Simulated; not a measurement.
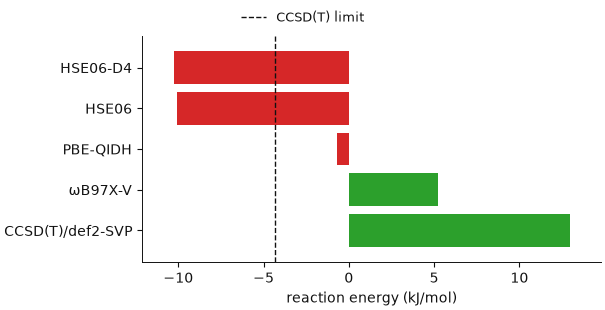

Electronic reaction energy of CH₆GeO₂ (C[O][GeH2][OH]) + SnH₄ ([SnH4]) → SnGeH₆O ([OH][GeH2][SnH3]) + CH₄O (CO) (SMILES in brackets) at several levels (functionals in def2-TZVPP unless a basis is named), isolated molecules at PBE0-D4 triple-zeta geometries, minima by their frequencies, no zero-point or thermal terms. The line is frozen-core CCSD(T) at the basis limit (MP2 extrapolated from triple and quadruple zeta, plus CCSD(T) less MP2 in a smaller set). PBE-QIDH holds a correlation term that converges slowly with the basis, so part of the distance to the limit is basis error. No dispersion term is added to HSE06 and PBE-QIDH. The distance of CCSD(T)/def2-SVP to the limit includes basis error. Core potentials past Kr. The limit lies 11.2 kJ/mol from CCSD(T)/def2-TZVPP, so the line itself is uncertain by a part of that.

What range do the values span, the line included?

From −10.3 kJ/mol (HSE06-D4) to 12.9 kJ/mol (CCSD(T)/def2-SVP).

What do zero-point energy and temperature add?

Zero-point change 9.4 kJ/mol; at 298.15 K and 1 bar the CCSD(T) limit plus thermal terms gives an enthalpy of reaction of 6.1 and a free energy of −2.2 kJ/mol (harmonic PBE0-D4 modes, ideal gas).

Note: no scalar relativity up to krypton; outer-core shells are correlated without core-valence functions, which makes the correlated values less sure; spin-orbit coupling is left out, and with Sn it can shift these values; one conformer of each flexible molecule.
